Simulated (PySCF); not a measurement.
# C6H5F3O: runs on many settings, part 2 of 2

PySCF 2.14.0. Atoms count from 0.

## Step 5: Nuclear shieldings: PBE0/def2-SVPD

The job: settings as JSON, then the geometry in Å.

```
{"job": {"kind": "nmr", "xc": "PBE0", "basis": "def2-SVPD", "pop": true, "scf": {"damp": 0.1}}, "charge": 0, "multiplicity": 1}
C     -2.125905     0.498449     1.270551
C     -1.588144    -0.272942     0.106087
C     -0.426698    -0.830769     0.056463
C      0.763714    -1.384882     0.004460
C      1.945189    -0.699919    -0.484404
O      3.050739    -1.166327    -0.575567
C      1.693576     0.781608    -0.902667
F      2.796511     1.365789    -1.363411
F      1.254780     1.519236     0.133502
F      0.759163     0.883098    -1.864740
H     -2.412093     1.495549     0.941435
H     -1.382765     0.582579     2.057849
H     -3.012033    -0.000304     1.660532
H     -2.243566    -0.356301    -0.752211
H      0.923119    -2.406875     0.323277
```

Method: GIAO PBE0/def2-SVPD NMR shielding, non-relativistic, gas phase.

Log:

```text
damping 0.10 in the first 6 cycles
final grid: 140128 points
cycle   1  E = -605.0458854413  dE =  1.708e+00  |g| = 1.120e+00  |ddm| = 9.193e+00
cycle   2  E = -604.5803645678  dE =  4.655e-01  |g| = 1.941e+00  |ddm| = 3.749e+00
cycle   3  E = -603.9864884505  dE =  5.939e-01  |g| = 2.578e+00  |ddm| = 5.175e+00
cycle   4  E = -598.0971714886  dE =  5.889e+00  |g| = 4.787e+00  |ddm| = 1.015e+01
cycle   5  E = -557.4243867203  dE =  4.067e+01  |g| = 1.104e+01  |ddm| = 8.493e+01
cycle   6  E = -346.3237985035  dE =  2.111e+02  |g| = 2.198e+01  |ddm| = 9.135e+02
cycle   7  E = -248.2132391124  dE =  9.811e+01  |g| = 2.481e+01  |ddm| = 9.304e+02
cycle   8  E = -519.3637999826  dE = -2.712e+02  |g| = 1.182e+01  |ddm| = 2.460e+02
cycle   9  E = -543.8073104666  dE = -2.444e+01  |g| = 1.019e+01  |ddm| = 2.528e+02
cycle  10  E = -583.6531776675  dE = -3.985e+01  |g| = 7.709e+00  |ddm| = 5.638e+01
cycle  11  E = -546.3333214740  dE =  3.732e+01  |g| = 1.028e+01  |ddm| = 7.941e+01
cycle  12  E = -604.1629295331  dE = -5.783e+01  |g| = 2.060e+00  |ddm| = 6.892e+01
cycle  13  E = -600.9412569765  dE =  3.222e+00  |g| = 3.578e+00  |ddm| = 6.883e+00
cycle  14  E = -604.9907105956  dE = -4.049e+00  |g| = 1.084e+00  |ddm| = 5.834e+00
cycle  15  E = -605.2377772662  dE = -2.471e-01  |g| = 3.956e-01  |ddm| = 2.066e+00
cycle  16  E = -605.2758209431  dE = -3.804e-02  |g| = 2.246e-01  |ddm| = 8.669e-01
cycle  17  E = -605.2864706779  dE = -1.065e-02  |g| = 7.512e-02  |ddm| = 3.079e-01
cycle  18  E = -605.2875667394  dE = -1.096e-03  |g| = 2.541e-02  |ddm| = 1.350e-01
cycle  19  E = -605.2876885786  dE = -1.218e-04  |g| = 8.840e-03  |ddm| = 4.760e-02
cycle  20  E = -605.2877044857  dE = -1.591e-05  |g| = 2.223e-03  |ddm| = 1.828e-02
cycle  21  E = -605.2877047807  dE = -2.950e-07  |g| = 1.888e-03  |ddm| = 8.847e-03
cycle  22  E = -605.2877057073  dE = -9.266e-07  |g| = 3.090e-04  |ddm| = 4.376e-03
cycle  23  E = -605.2877057185  dE = -1.116e-08  |g| = 2.014e-04  |ddm| = 9.319e-04
cycle  24  E = -605.2877057284  dE = -9.867e-09  |g| = 3.460e-05  |ddm| = 5.315e-04
cycle  25  E = -605.2877057285  dE = -1.401e-10  |g| = 2.393e-05  |ddm| = 1.323e-04
converged SCF energy = -605.2877057285

GIAO shielding tensors (ppm)
atom      isotropic    diamagn.    paramagn.     s11        s22        s33       span
  0 C      181.276     266.288     -85.011    173.509    180.112    190.208     16.698
  1 C      102.682     305.458    -202.776     15.587    117.994    174.464    158.877
  2 C      -23.280     172.431    -195.712    -61.078    -11.520      2.757     63.835
  3 C      107.335     301.036    -193.701     51.429    113.259    157.317    105.889
  4 C       15.228     269.549    -254.321    -73.247     19.135     99.795    173.043
  5 O     -257.675     364.798    -622.473   -822.516   -326.667    376.158   1198.674
  6 C       73.817     239.978    -166.161     58.546     68.057     94.847     36.301
  7 F      285.408     458.842    -173.434    212.750    296.802    346.673    133.922
  8 F      266.367     473.759    -207.392    189.358    265.233    344.508    155.150
  9 F      265.372     471.030    -205.658    186.526    265.198    344.392    157.865
 10 H       29.850      30.909      -1.058     25.820     27.929     35.802      9.983
 11 H       29.842      33.247      -3.405     26.177     29.264     34.086      7.909
 12 H       29.913      23.209       6.704     25.653     27.372     36.715     11.062
 13 H       25.756      40.727     -14.971     23.822     26.136     27.311      3.489
 14 H       25.947      32.441      -6.495     23.516     26.472     27.851      4.335
```

Wall time 1.8 min (1 thread of Arm Neoverse N1, shared host); peak memory 0.94 GiB.

This run: δ C2 217.4, C4 178.9, C6 120.3, C1 91.5, H13 6.12, H14 5.93 ppm.

## Step 6: Nuclear shieldings: PW91/pcSseg-1 in cyclohexane

Same as in step 5 but for these lines:

```diff
@@ -1,2 +1,2 @@
-{"job": {"kind": "nmr", "xc": "PBE0", "basis": "def2-SVPD", "pop": true, "scf": {"damp": 0.1}}, "charge": 0, "multiplicity": 1}
+{"job": {"kind": "nmr", "xc": "PW91", "basis": "pcSseg-1", "solvent": "cyclohexane", "pop": true, "grid": 4}, "charge": 0, "multiplicity": 1}
 C     -2.125905     0.498449     1.270551
```

Level: GIAO PW91/pcSseg-1 NMR shielding, non-relativistic, IEF-PCM cyclohexane.

Log:

```text
coarse grid: 13960 points
cycle   1  E = -605.7100636350  dE =  1.572e+00  |g| = 1.262e+00  |ddm| = 3.860e+00
cycle   2  E = -604.0840648556  dE =  1.626e+00  |g| = 3.185e+00  |ddm| = 3.998e+00
cycle   3  E = -605.9299258163  dE = -1.846e+00  |g| = 5.325e-01  |ddm| = 3.483e+00
cycle   4  E = -605.9774937696  dE = -4.757e-02  |g| = 2.824e-01  |ddm| = 7.170e-01
cycle   5  E = -605.9919369080  dE = -1.444e-02  |g| = 9.587e-02  |ddm| = 2.968e-01
cycle   6  E = -605.9938896004  dE = -1.953e-03  |g| = 3.451e-02  |ddm| = 9.482e-02
cycle   7  E = -605.9941751323  dE = -2.855e-04  |g| = 9.330e-03  |ddm| = 3.432e-02
cycle   8  E = -605.9941917883  dE = -1.666e-05  |g| = 2.724e-03  |ddm| = 8.518e-03
cycle   9  E = -605.9941934505  dE = -1.662e-06  |g| = 6.063e-04  |ddm| = 2.767e-03
final grid: 364960 points
cycle  10  E = -606.1156330635  dE = -4.037e-05  |g| = 1.538e-02  |ddm| = 5.826e-02
cycle  11  E = -606.1153369592  dE =  2.961e-04  |g| = 4.146e-02  |ddm| = 4.419e-02
cycle  12  E = -606.1156721898  dE = -3.352e-04  |g| = 6.466e-03  |ddm| = 3.706e-02
cycle  13  E = -606.1156804723  dE = -8.282e-06  |g| = 9.741e-04  |ddm| = 5.298e-03
cycle  14  E = -606.1156806381  dE = -1.658e-07  |g| = 4.783e-04  |ddm| = 1.097e-03
cycle  15  E = -606.1156806963  dE = -5.819e-08  |g| = 1.261e-04  |ddm| = 4.640e-04
cycle  16  E = -606.1156806993  dE = -3.044e-09  |g| = 2.623e-05  |ddm| = 1.068e-04
cycle  17  E = -606.1156806995  dE = -1.323e-10  |g| = 9.900e-06  |ddm| = 3.026e-05
converged SCF energy = -606.1156806995

GIAO shielding tensors (ppm)
atom      isotropic    diamagn.    paramagn.     s11        s22        s33       span
  0 C      164.649     248.368     -83.719    153.698    163.000    177.248     23.549
  1 C       83.155     263.082    -179.927     -7.219    102.295    154.390    161.609
  2 C      -47.636     262.503    -310.139    -91.234    -34.920    -16.753     74.480
  3 C       86.908     256.822    -169.914     28.956     96.053    135.714    106.758
  4 C       -5.069     252.667    -257.736    -92.435      2.200     75.028    167.462
  5 O     -294.900     395.950    -690.850   -873.378   -356.684    345.362   1218.740
  6 C       50.092     243.309    -193.217     32.412     44.070     73.795     41.383
  7 F      257.437     466.281    -208.844    180.922    264.632    326.758    145.835
  8 F      229.019     479.406    -250.387    147.567    226.375    313.115    165.547
  9 F      229.017     478.139    -249.122    144.045    226.615    316.392    172.347
 10 H       29.520      29.387       0.133     25.599     27.703     35.259      9.660
 11 H       29.617      31.112      -1.495     26.142     29.112     33.596      7.454
 12 H       29.543      27.073       2.469     25.302     27.139     36.186     10.884
 13 H       25.470      31.394      -5.924     23.321     26.080     27.009      3.689
 14 H       25.692      30.292      -4.600     23.133     26.445     27.497      4.364
```

Run time: 76 s. Hardware: 1 thread of Arm Neoverse N1, shared host; peak memory 0.76 GiB.

Key values: δ C2 229.5, C4 186.9, C6 131.7, C1 98.7, H13 6.17, H14 5.95 ppm.

## Step 7: Run by run: NMR shifts

Shifts (ppm) of some atoms, chosen among heavy atoms and hydrogens apart, means over like atoms, with basis size and wall time:

```tsv
run	C2	C4	C6	C1	C3	H13	H10	functions	time
PBE0/pcSseg-1	232.9	187.1	126.0	99.6	94.6	6.11	2.05	195	57 s
PBE0/def2-SVPD	217.4	178.9	120.3	91.5	86.8	6.12	2.01	252	1.8 min
PW91/pcSseg-1 in cyclohexane	229.5	186.9	131.7	98.7	94.9	6.17	2.08	195	76 s
```

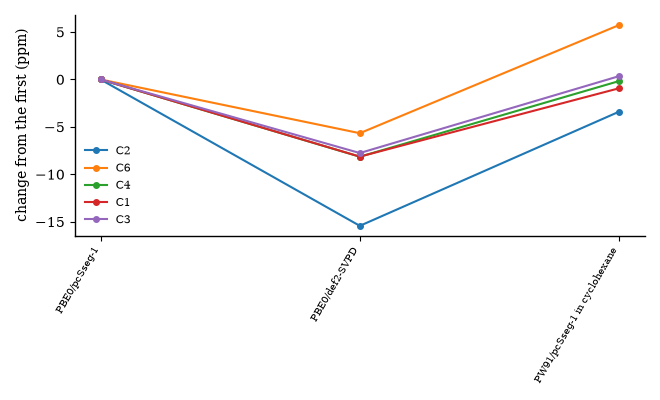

How five of the tabulated atoms move from run to run.

## Step 8: Outcome

This closing draws on all 2 parts.

| quantity | value |
| --- | --- |
| ¹³C shifts against TMS (PBE0/pcSseg-1) | 232.9, 187.1, 126.0, 99.6, 94.6, 16.3 ppm |
| ¹H shifts against TMS (PBE0/pcSseg-1, means over atoms taken as alike) | 6.11, 5.98, 2.05 ppm |
| ¹⁷O shifts against H2O (PBE0/pcSseg-1) | 655.6 ppm |
| ¹⁹F shifts against CFCl3 (PBE0/pcSseg-1, means over atoms taken as alike) | -85.0 ppm |
| potential on the surface of density 0.002 e/bohr³, 1st and 99th percentile | -1.43 V and 1.34 V |
| lowest singlet (PBE0/def2-SVPD) | 3.78 eV (328 nm), f = 0.000 |
| brightest single state of those computed | state 3, 5.77 eV, f = 0.365 |
| lowest triplet | 3.28 eV |
| range of the shift of C2 | 217.4 to 232.9 ppm |
| property runs in this session | 5, of which 1 failed and 0 gave unsound results |

What this shows: Single values in the summary come from the first sound run of each kind (PBE0/pcSseg-1; PBE0/def2-SVPD), which need not be the best level. C2 (central carbon of an allene) lies farthest downfield among carbon, at 232.9 ppm; the central sp carbon of an allene is among the most deshielded carbons of hydrocarbons. At PBE0/pcSseg-1: The largest span, 1281 ppm, is at O5, where the paramagnetic term is -715 ppm. At PBE0/pcSseg-1, counted by nearest atom on the grid, the HOMO lies on O5 31 %; C1, C2 about 17 % each, the LUMO on C2, C4 about 26 % each; O5 24 %. The first singlet state (HOMO→LUMO 0.91) lies at 3.78 eV and is dark; of the 6 states computed, the strongest absorption comes from state 3 at 5.77 eV. The lowest triplet lies 0.50 eV below the lowest singlet (triplets in Tamm-Dancoff, singlets in full TDDFT). Among the atoms with a shift in every run: In ppm, C2 moves most: its shift spreads over 15.4 ppm, from 217.4 (PBE0/def2-SVPD) to 232.9 (PBE0/pcSseg-1). Each shift counts from a reference computed in the same medium, and that reference moves with the solvent too, so shifts and shieldings show the solvent's effect differently.
